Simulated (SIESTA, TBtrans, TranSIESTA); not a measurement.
# stilbenedithiolate between two C chains: electron transport, part 2 of 3

A study of how the conductance of stilbenedithiolate between two C chains changes with the level of theory. The current runs along the third cell vector; the first and last atoms are layers of the leads.

SIESTA 5.4.2, TranSIESTA 5.4.2 and TBtrans 5.4.2; PBE, numerical atomic orbitals (DZP), PseudoDojo norm-conserving files converted to PSML; other levels are named step by step (the session's first sound run).

So far. Step 2 (Bulk run of the lead): SIESTA lists orbital radii in bohr. The longest on the lead's atoms, 5.44 bohr, is 2.88 Å, so two such orbitals overlap up to 5.75 Å; the nearest atoms of layers two apart are 8.96 Å apart. The projectors of the pseudopotentials let the Hamiltonian reach a little farther than the overlap. Step 3 (Self-consistent junction, 0 V, case PBE, DZP): The open region is not held to a fixed charge; it ends 7.4e-4 electron over neutrality, which is small.

### Step 4. Transmission at zero bias, case PBE, DZP

This step: PBE, numerical atomic orbitals (DZP), PseudoDojo norm-conserving files converted to PSML; open system by non-equilibrium Green functions (TBtrans 5.4.2).

T(E) comes from the Green function of the saved Hamiltonian with both leads attached, energy by energy.

TBT.fdf

```
TS.Voltage 0 eV
%block TBT.k
  1 0 0 0.0
  0 1 0 0.0
  0 0 1 0.0
%endblock TBT.k
%block TBT.Contour.line
  from -2.0125 eV to 2.0125 eV
  delta 0.025 eV
  method mid-rule
%endblock TBT.Contour.line
TBT.T.Bulk true
TBT.DOS.Gf true
TBT.T.Eig 3
TBT.Elecs.Eta 0.0001 eV
TBT.DOS.A true
TBT.Current.Orb true
%include DEV.fdf
```

The run is started by

```console
$ OMP_NUM_THREADS=1 mpirun -n 2 tbtrans TBT.fdf > dzp.tbt0.out
```

What it wrote:

```text
[set-up: chosen lines alone; mixer, timer, moment and ruler lines and repeats of a warning are left out throughout]
                           *  WELCOME TO TBtrans  *
reinit: Reading from file TBT.fdf
reinit: System Label: DEV
tbt: Number of transport k-points = 1
tbt: Electronic temperature (reference)             =  300.0000 K
tbt: No applied bias
tbt:           >> Electrodes <<
tbt: >> Left
tbt:   Chemical shift                               =    0.000000 eV
tbt:   Electronic temperature                       =  300.000000 K
tbt:   Electrode self-energy imaginary Eta          =  0.1000E-03 eV
tbt: >> Right
tbt:   Chemical shift                               =    0.000000 eV
tbt:   Electronic temperature                       =  300.000000 K
tbt:   Electrode self-energy imaginary Eta          =  0.1000E-03 eV
ts:              >> TBtrans contour <<
 Left principal cell is perfect!
 Right principal cell is perfect!
Region (30): [A]-device
  [ 7 -- 36 ]
  [ 1 -- 6 ]
  [ 7 -- 10 ]
  [ 37 -- 42 ]
  [ 33 -- 36 ]
Region (5): [TRI] device region
tbt: [memory] sum of electrode and sparse: 3.423 MB
tbt: Estimated file size of DEV.TBT.nc: 31.857 MB
[...]
Currents (ensure entire Fermi function window):
Left -> Right, V [V] / I [A]:  0.00000     V /  0.00000     A
Left -> Right, V [V] / P [W]:  0.00000     V /  0.00000     W
```

Wall time 6.7 s (2 MPI ranks of Arm Neoverse V1, shared host); peak memory 0.19 GiB.

Numbers from this step:

```yaml
transmission_at_the_fermi_level: 0.009755
open_channels_of_the_lead: 2.000
conductance: 0.009869 G₀
thermopower: -10.65 μV/K
```

One spin. Table of transmission by energy, zero at the Fermi level:

```tsv
energy (eV)	transmission
-2.0000	0.616
-1.7500	0.256
-1.5000	0.0952
-1.2500	0.0404
-1.0000	0.0207
-0.7500	0.0127
-0.5000	0.00937
-0.2500	0.00839
0.0000	0.00976
0.2500	0.0204
0.4500	0.662
0.5000	0.0980
0.6750	0.283
0.7500	0.00815
1.0000	0.0137
1.2500	0.0599
1.5000	0.766
1.5500	0.991
1.7500	0.259
2.0000	0.121
```

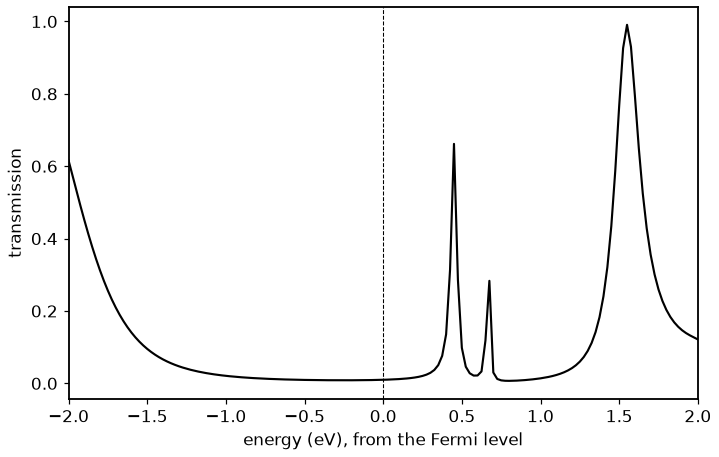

Transmission against energy.

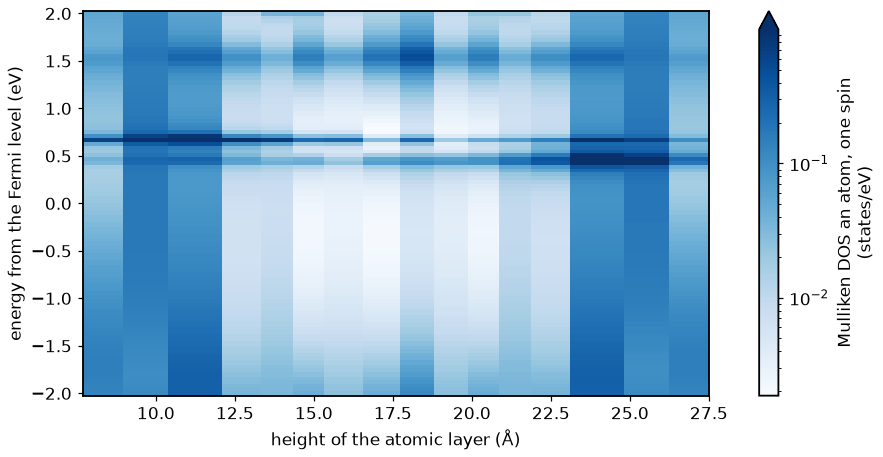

Mulliken DOS an atom, one spin over height of the atomic layer and energy from the Fermi level.

One spin. The open channels of the lead stays at 2.00 for energy from -2 to 2 eV.

The density of states, device has structure finer than the step of the table below, so its rows give means over 0.25 eV, whole bins alone (the curve runs from -2 to 2 eV). Peaks (eV: height): 0.450: 14.7, 0.675: 21.1, 1.550: 3.92.

One spin; device region. Density of states, device against energy, zero at the Fermi level; means over each step:

```tsv
energy (eV)	density of states, device (states/eV)
-1.75	1.70
-1.50	1.38
-1.25	1.16
-1.00	0.995
-0.75	0.876
-0.50	0.787
-0.25	0.724
0.00	0.696
0.25	0.911
0.50	4.30
0.75	3.87
1.00	0.693
1.25	0.932
1.50	2.83
1.75	1.31
```

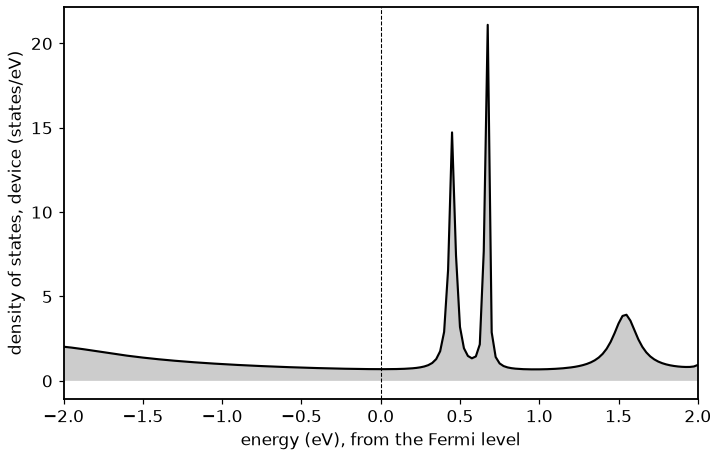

Density of states, device against energy.

The eigenchannel transmission, channel 1 by energy, zero at the Fermi level:

```tsv
energy (eV)	eigenchannel transmission, channel 1
-2.000	0.616
-1.500	0.0952
-1.000	0.0207
-0.500	0.00937
0.000	0.00975
0.500	0.0980
1.000	0.0137
1.500	0.766
2.000	0.121
```

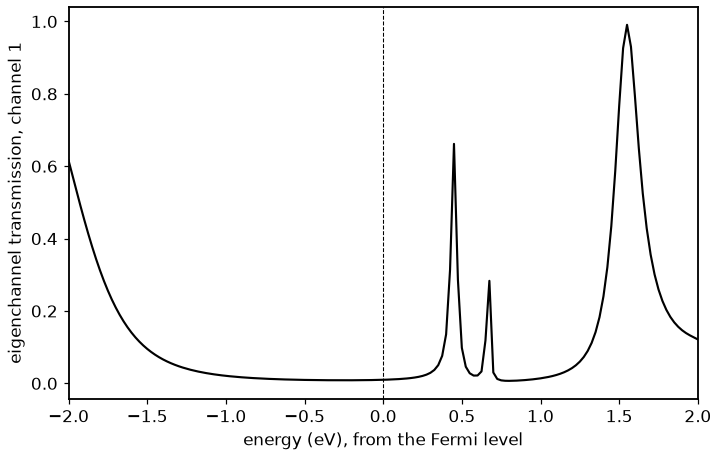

Eigenchannel transmission, channel 1, plotted against energy.

The conductance is 0.00987 G0. At the Fermi level one eigenchannel carries it, with T = 0.0098. The thermopower is negative, since T(E) rises through the Fermi level. By hand: With G0 = 2e²/h = 77.48 µS, G = 0.00987 × 77.48 µS = 0.765 µS, a resistance of 1.31 MΩ. Mott's formula S = −(π²k²T/3e) d ln T/dE has the factor 7.33 µV/K × eV at 300 K; T(−0.05 eV) = 0.009203 and T(+0.05 eV) = 0.01054 give a slope of 1.36 per eV and S ≈ -9.97 µV/K, against -10.6 from the full integral.

### Step 5. The junction at zero bias, case basis TZP

This step: PBE, numerical atomic orbitals (TZP), PseudoDojo norm-conserving files converted to PSML; open system by non-equilibrium Green functions (TranSIESTA 5.4.2).

Changed here: basis TZP. A smaller basis is cheaper as a rule and a larger one more complete; the conductance shows what that is worth. The electrode was run again at this level first.

DEV.fdf

```
SystemLabel DEV
NumberOfAtoms 42
NumberOfSpecies 3
%block ChemicalSpeciesLabel
  1 6 C
  2 16 S
  3 1 H
%endblock ChemicalSpeciesLabel
LatticeConstant 1.0 Ang
%block LatticeVectors
  11.974378 0.000000 0.000000
  0.000000 9.311246 0.000000
  0.000000 0.000000 35.185890
%endblock LatticeVectors
AtomicCoordinatesFormat Ang
%block AtomicCoordinatesAndAtomicSpecies
  5.987189 4.655623 0.640000 1
  5.987189 4.655623 1.920000 1
  5.987189 4.655623 3.200000 1
  5.987189 4.655623 4.480000 1
  5.987189 4.655623 5.760000 1
  5.987189 4.655623 7.040000 1
  5.987189 4.655623 8.320000 1
  5.987189 4.655623 9.600000 1
  5.425387 4.072545 11.151418 2
  5.493196 4.172530 12.925766 1
  7.648137 4.339167 13.031199 3
  3.351806 4.015386 13.172733 3
  6.715841 4.296193 13.588532 1
  4.313808 4.114984 13.670142 1
  6.757464 4.367049 14.985580 1
  4.355990 4.187022 15.066626 1
  7.721579 4.483346 15.474788 3
  3.422513 4.141929 15.623378 3
  5.578767 4.300987 15.738896 1
  5.576734 4.402470 17.204891 1
  7.315645 3.250000 17.568635 3
  4.759476 4.979668 17.630708 3
  6.498747 3.827812 17.994461 1
  6.496661 3.929284 19.460467 1
  8.653821 4.075040 19.577103 3
  4.354455 3.740674 19.724411 3
  7.719670 4.037420 20.133280 1
  5.317852 3.863065 20.213591 1
  7.761675 4.108465 21.529827 1
  5.359232 3.933502 21.610675 1
  8.724378 4.197209 22.027930 3
  4.428283 3.873244 22.168679 3
  6.581135 4.064915 22.273311 1
  6.650026 4.145853 24.048593 2
  5.987189 4.655623 25.585890 1
  5.987189 4.655623 26.865890 1
  5.987189 4.655623 28.145890 1
  5.987189 4.655623 29.425890 1
  5.987189 4.655623 30.705890 1
  5.987189 4.655623 31.985890 1
  5.987189 4.655623 33.265890 1
  5.987189 4.655623 34.545890 1
%endblock AtomicCoordinatesAndAtomicSpecies
XC.Functional GGA
XC.Authors PBE
PAO.BasisSize TZP
PAO.EnergyShift 0.01 Ry
PAO.SplitNorm 0.15
Mesh.Cutoff 250 Ry
ElectronicTemperature 300 K
Spin non-polarized
MaxSCFIterations 200
SCF.MustConverge true
SCF.DM.Tolerance 0.002
SCF.H.Tolerance 0.03 eV
TS.SCF.DM.Tolerance 0.0001
TS.SCF.H.Tolerance 2.205e-04 Ry
SCF.Mixer.Method Pulay
SCF.Mixer.Weight 0.1
SCF.Mixer.History 10
WriteMullikenPop 1
%block kgrid.MonkhorstPack
  1 0 0 0.0
  0 1 0 0.0
  0 0 5 0.0
%endblock kgrid.MonkhorstPack
%block TS.Elecs
  Left
  Right
%endblock TS.Elecs
%block TS.Elec.Left
  HS ELEC.TSHS
  chemical-potential Left
  semi-inf-direction -A3
  electrode-position 1
  bulk true
  Eta 0.0001 eV
  Out-of-core true
  tbt.Out-of-core false
%endblock TS.Elec.Left
%block TS.Elec.Right
  HS ELEC.TSHS
  chemical-potential Right
  semi-inf-direction +A3
  electrode-position end -1
  bulk true
  Eta 0.0001 eV
  Out-of-core true
  tbt.Out-of-core false
%endblock TS.Elec.Right
%block TS.ChemPots
  Left
  Right
%endblock TS.ChemPots
%block TS.ChemPot.Left
  mu V/2
  contour.eq
    begin
      C-Left
      T-Left
    end
%endblock TS.ChemPot.Left
%block TS.Contour.C-Left
  part circle
  from -40.0 eV + V/2 to -10 kT + V/2
  points 25
  method g-legendre
%endblock TS.Contour.C-Left
%block TS.Contour.T-Left
  part tail
  from prev to inf
  points 10
  method g-fermi
%endblock TS.Contour.T-Left
%block TS.ChemPot.Right
  mu -V/2
  contour.eq
    begin
      C-Right
      T-Right
    end
%endblock TS.ChemPot.Right
%block TS.Contour.C-Right
  part circle
  from -40.0 eV - V/2 to -10 kT - V/2
  points 25
  method g-legendre
%endblock TS.Contour.C-Right
%block TS.Contour.T-Right
  part tail
  from prev to inf
  points 10
  method g-fermi
%endblock TS.Contour.T-Right
TS.Elecs.Neglect.Principal true
TS.Contours.Eq.Pole 2.5 eV
%block TS.Contours.nEq
  neq
%endblock TS.Contours.nEq
%block TS.Contour.nEq.neq
  part line
  from -|V|/2 - 5 kT to |V|/2 + 5 kT
  delta 0.02 eV
  method mid-rule
%endblock TS.Contour.nEq.neq
SaveElectrostaticPotential true
DM.UseSaveDM true
SolutionMethod transiesta
TS.Voltage 0 eV
TS.SCF.dQ.Converge false
TS.Contours.nEq.Eta 0.005 eV
```

The run is started by

```console
$ OMP_NUM_THREADS=1 mpirun -n 2 siesta DEV.fdf > tzp.scf0.out
```

What it wrote:

```text
[...]
initatomlists: Number of atoms, orbitals, and projectors:     42   604   326
siesta: k-grid: Number of k-points = 3
ts: Voltage                                         =    0.0000 Volts
Attempting to read DM, EDM from TSDE file... Failed...
Attempting to read DM from file... Failed...
InitMesh: MESH = 120 x 90 x 360 = 3888000
[...]
iscf     Eharris(eV)        E_KS(eV)     FreeEng(eV)     dDmax    Ef(eV) dHmax(eV)
[...]
ts-scf:   12    -6875.605980    -6875.692455    -6875.692455  0.004205 -4.751696  0.010053
[...]
ts-q:    92.302    22.555     1.522    22.555     1.521  0.664E-03
ts-scf:   15    -6875.673491    -6875.672686    -6875.672686  0.000029 -4.751696  0.000323
[...]
SCF Convergence by DM+H criterion
max |DM_out - DM_in|         :     0.0000292617
max |H_out - H_in|      (eV) :     0.0003233335
     Q(TS) - Q(dev)          :     0.0006643740
SCF cycle converged after 15 iterations
Total charge                  [Q]  :    142.00066
Excess charge                [dQ]  :  6.64374E-04
siesta:         Total =   -5641.351123
siesta:         Fermi =      -4.751696
dhscf: Vacuum level (max, mean) =   -0.027773   -0.606139 eV
Job completed
```

Wall time 84 s (2 MPI ranks); peak memory 1 GiB.

The open region is not held to a fixed charge; it ends 6.6e-4 electron over neutrality, which is small. The largest force on an atom between the electrode layers and over 3 Å from them is 4.8 eV/Å, so this geometry lies far from its minimum at this level.

### Step 6. T(E) at 0 V, case basis TZP

This step: PBE, numerical atomic orbitals (TZP), PseudoDojo norm-conserving files converted to PSML; open system by non-equilibrium Green functions (TBtrans 5.4.2).

TBT.fdf is that of step 4.

The run is started by

```console
$ OMP_NUM_THREADS=1 mpirun -n 2 tbtrans TBT.fdf > tzp.tbt0.out
```

What it wrote:

```text
[set-up: chosen lines alone; mixer, timer, moment and ruler lines and repeats of a warning are left out throughout]
                           *  WELCOME TO TBtrans  *
reinit: Reading from file TBT.fdf
reinit: System Label: DEV
tbt: Number of transport k-points = 1
tbt: Electronic temperature (reference)             =  300.0000 K
tbt: No applied bias
tbt:           >> Electrodes <<
tbt: >> Left
tbt:   Chemical shift                               =    0.000000 eV
tbt:   Electronic temperature                       =  300.000000 K
[...]
tbt:   Electronic temperature                       =  300.000000 K
tbt:   Electrode self-energy imaginary Eta          =  0.1000E-03 eV
ts:              >> TBtrans contour <<
 Left principal cell is perfect!
 Right principal cell is perfect!
Region (30): [A]-device
  [ 7 -- 36 ]
  [ 1 -- 6 ]
  [ 7 -- 10 ]
  [ 37 -- 42 ]
  [ 33 -- 36 ]
Region (5): [TRI] device region
tbt: [memory] sum of electrode and sparse: 5.657 MB
tbt: Estimated file size of DEV.TBT.nc: 52.151 MB
[...]
Currents (ensure entire Fermi function window):
Left -> Right, V [V] / I [A]:  0.00000     V /  0.00000     A
Left -> Right, V [V] / P [W]:  0.00000     V /  0.00000     W
```

Run time: 13 s. Hardware: 2 MPI ranks; peak memory 0.2 GiB.

One spin. Table of transmission by energy, zero at the Fermi level:

```tsv
energy (eV)	transmission
-2.0000	0.630
-1.7500	0.265
-1.5000	0.0979
-1.2500	0.0413
-1.0000	0.0209
-0.7500	0.0128
-0.5000	0.00935
-0.2500	0.00833
0.0000	0.00966
0.2500	0.0207
0.4500	0.525
0.5000	0.0620
0.6500	0.449
0.7500	0.00731
1.0000	0.0140
1.2500	0.0605
1.5000	0.769
1.5500	0.991
1.7500	0.257
2.0000	0.122
```

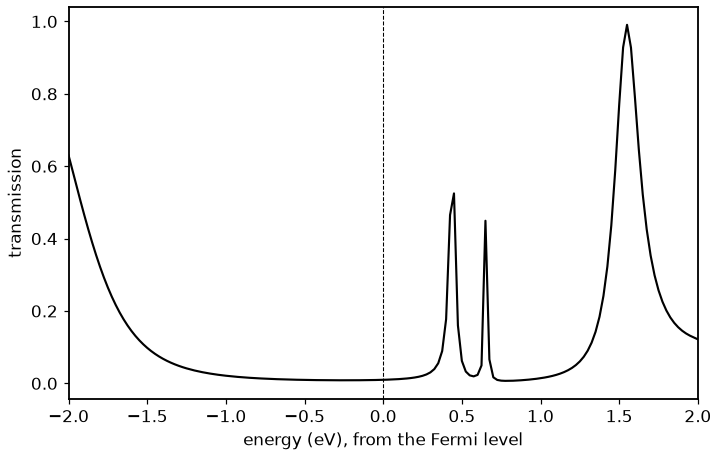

Transmission, plotted against energy.

The conductance is 0.00977 G0, 0.99 % under that of the case PBE, DZP. At the Fermi level one eigenchannel carries it, with T = 0.0097. The thermopower is negative, since T(E) rises through the Fermi level. By hand: Mott's formula S = −(π²k²T/3e) d ln T/dE has the factor 7.33 µV/K × eV at 300 K; T(−0.05 eV) = 0.009109 and T(+0.05 eV) = 0.01044 give a slope of 1.37 per eV and S ≈ -10.0 µV/K, against -10.7 from the full integral.

### Step 7. Self-consistent junction, 0 V, case basis SZ

This step: PBE, numerical atomic orbitals (SZ), PseudoDojo norm-conserving files converted to PSML; open system by non-equilibrium Green functions (TranSIESTA 5.4.2).

Changed here: basis SZ. A smaller basis is cheaper as a rule and a larger one more complete; the conductance shows what that is worth. The electrode was run again at this level first.

Changes to DEV.fdf since step 5:

```diff
@@ -61,3 +61,3 @@
 XC.Authors PBE
-PAO.BasisSize TZP
+PAO.BasisSize SZ
 PAO.EnergyShift 0.01 Ry
```

The run is started by

```console
$ OMP_NUM_THREADS=1 mpirun -n 2 siesta DEV.fdf > sz.scf0.out
```

What it wrote:

```text
[...]
initatomlists: Number of atoms, orbitals, and projectors:     42   138   326
siesta: k-grid: Number of k-points = 3
ts: Voltage                                         =    0.0000 Volts
Attempting to read DM, EDM from TSDE file... Failed...
Attempting to read DM from file... Failed...
InitMesh: MESH = 120 x 90 x 360 = 3888000
[...]
iscf     Eharris(eV)        E_KS(eV)     FreeEng(eV)     dDmax    Ef(eV) dHmax(eV)
[...]
ts-scf:    5    -6696.750267    -6696.815403    -6696.815403  0.000977 -7.647175  0.011807
[...]
ts-q:    92.538    22.871     1.223    22.870     1.225  0.162E-01
ts-scf:    8    -6696.807994    -6696.806163    -6696.806163  0.000022 -7.647175  0.000516
[...]
SCF Convergence by DM+H criterion
max |DM_out - DM_in|         :     0.0000223286
max |H_out - H_in|      (eV) :     0.0005155177
     Q(TS) - Q(dev)          :     0.0162145957
SCF cycle converged after 8 iterations
Total charge                  [Q]  :    142.01621
Excess charge                [dQ]  :  1.62146E-02
siesta:         Total =   -5580.136417
siesta:         Fermi =      -7.647175
dhscf: Vacuum level (max, mean) =    0.152753   -0.947132 eV
Job completed
```

Run time: 26 s. Hardware: 2 MPI ranks; peak memory 0.76 GiB.

The open region is not held to a fixed charge; it ends 0.016 electron over neutrality, which is small. The largest force on an atom between the electrode layers and over 3 Å from them is 5.5 eV/Å, so this geometry lies far from its minimum at this level.

### Step 8. Transmission at zero bias, case basis SZ

This step: PBE, numerical atomic orbitals (SZ), PseudoDojo norm-conserving files converted to PSML; open system by non-equilibrium Green functions (TBtrans 5.4.2).

TBT.fdf is that of step 6.

The run is started by

```console
$ OMP_NUM_THREADS=1 mpirun -n 2 tbtrans TBT.fdf > sz.tbt0.out
```

What it wrote:

```text
[set-up: chosen lines alone; mixer, timer, moment and ruler lines and repeats of a warning are left out throughout]
                           *  WELCOME TO TBtrans  *
reinit: Reading from file TBT.fdf
reinit: System Label: DEV
tbt: Number of transport k-points = 1
tbt: Electronic temperature (reference)             =  300.0000 K
tbt: No applied bias
tbt:           >> Electrodes <<
tbt: >> Left
tbt:   Chemical shift                               =    0.000000 eV
tbt:   Electronic temperature                       =  300.000000 K
[...]
tbt:   Electronic temperature                       =  300.000000 K
tbt:   Electrode self-energy imaginary Eta          =  0.1000E-03 eV
ts:              >> TBtrans contour <<
 Left principal cell is perfect!
 Right principal cell is perfect!
Region (30): [A]-device
  [ 7 -- 36 ]
  [ 1 -- 6 ]
  [ 7 -- 10 ]
  [ 37 -- 42 ]
  [ 33 -- 36 ]
Region (5): [TRI] device region
tbt: [memory] sum of electrode and sparse: 318.727 kB
tbt: Estimated file size of DEV.TBT.nc: 2.918 MB
[...]
Currents (ensure entire Fermi function window):
Left -> Right, V [V] / I [A]:  0.00000     V /  0.00000     A
Left -> Right, V [V] / P [W]:  0.00000     V /  0.00000     W
```

The job ended after 0.91 s (2 MPI ranks; peak memory 0.21 GiB).

One spin. The transmission by energy, zero at the Fermi level:

```tsv
energy (eV)	transmission
-2.0000	0.237
-1.7500	0.100
-1.5000	0.0440
-1.2500	0.0220
-1.0000	0.0130
-0.7500	0.00907
-0.5000	0.00751
-0.2500	0.00748
0.0000	0.00934
0.2500	0.0163
0.5000	0.0599
0.7000	0.784
0.7500	0.421
0.9500	0.238
1.0000	0.00330
1.2500	0.00706
1.5000	0.750
1.7500	0.0652
2.0000	0.0500
```

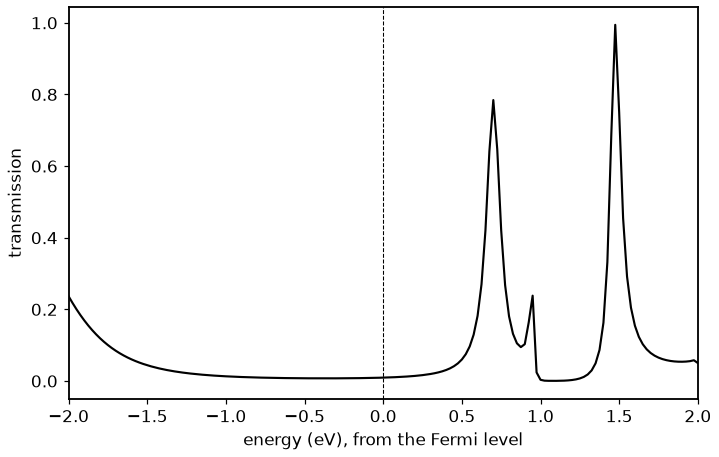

Transmission, plotted against energy.

The conductance is 0.00941 G0, 4.6 % under that of the case PBE, DZP. At the Fermi level one eigenchannel carries it, with T = 0.0093. The thermopower is negative, since T(E) rises through the Fermi level. By hand: Mott's formula S = −(π²k²T/3e) d ln T/dE has the factor 7.33 µV/K × eV at 300 K; T(−0.05 eV) = 0.008740 and T(+0.05 eV) = 0.01010 give a slope of 1.45 per eV and S ≈ -10.6 µV/K, against -10.9 from the full integral.

### Step 9. The junction at zero bias, case basis TZP, energy shift 0.002 Ry

This step: PBE, numerical atomic orbitals (TZP), PseudoDojo norm-conserving files converted to PSML; open system by non-equilibrium Green functions (TranSIESTA 5.4.2).

Changed here: basis TZP, energy shift 0.002 Ry. A smaller basis is cheaper as a rule and a larger one more complete; the conductance shows what that is worth. The electrode was run again at this level first.

Changes to DEV.fdf since step 7:

```diff
@@ -61,4 +61,4 @@
 XC.Authors PBE
-PAO.BasisSize SZ
-PAO.EnergyShift 0.01 Ry
+PAO.BasisSize TZP
+PAO.EnergyShift 0.002 Ry
 PAO.SplitNorm 0.15
```

The run is started by

```console
$ OMP_NUM_THREADS=1 mpirun -n 2 siesta DEV.fdf > long.scf0.out
```

What it wrote:

```text
[...]
initatomlists: Number of atoms, orbitals, and projectors:     42   604   326
siesta: k-grid: Number of k-points = 3
ts: Voltage                                         =    0.0000 Volts
Attempting to read DM, EDM from TSDE file... Failed...
Attempting to read DM from file... Failed...
InitMesh: MESH = 120 x 90 x 360 = 3888000
[...]
iscf     Eharris(eV)        E_KS(eV)     FreeEng(eV)     dDmax    Ef(eV) dHmax(eV)
[...]
ts-scf:   15    -6868.155059    -6868.159030    -6868.159030  0.000368 -5.249769  0.001048
[...]
ts-q:    92.794    22.967     1.138    22.965     1.141  0.207E-01
ts-scf:   18    -6868.161086    -6868.161267    -6868.161267  0.000072 -5.249769  0.000161
[...]
SCF Convergence by DM+H criterion
max |DM_out - DM_in|         :     0.0000719555
max |H_out - H_in|      (eV) :     0.0001605828
     Q(TS) - Q(dev)          :     0.0207226685
SCF cycle converged after 18 iterations
Total charge                  [Q]  :    142.02072
Excess charge                [dQ]  :  2.07227E-02
siesta:         Total =   -5642.120768
siesta:         Fermi =      -5.249769
dhscf: Vacuum level (max, mean) =   -0.094426   -0.616783 eV
Job completed
```

Wall time 2.4 min (2 MPI ranks); peak memory 1.2 GiB.

The open region is not held to a fixed charge; it ends 0.021 electron over neutrality, which is small. The largest force on an atom between the electrode layers and over 3 Å from them is 4.8 eV/Å, so this geometry lies far from its minimum at this level.

[end of part 2 of 3]

[Logs are printed without paths, hosts, clocks, repeated set-up lines and the standing remarks that a program may print on its own settings, such as how far it seeks lower states.]

[Hosts, paths, dates, database ids (printed as entryN), source tags and the programs' standing remarks are cut or masked in the printed files.]

[The hand estimate by Mott's formula is printed only where it lies within 25 % of the full integral.]
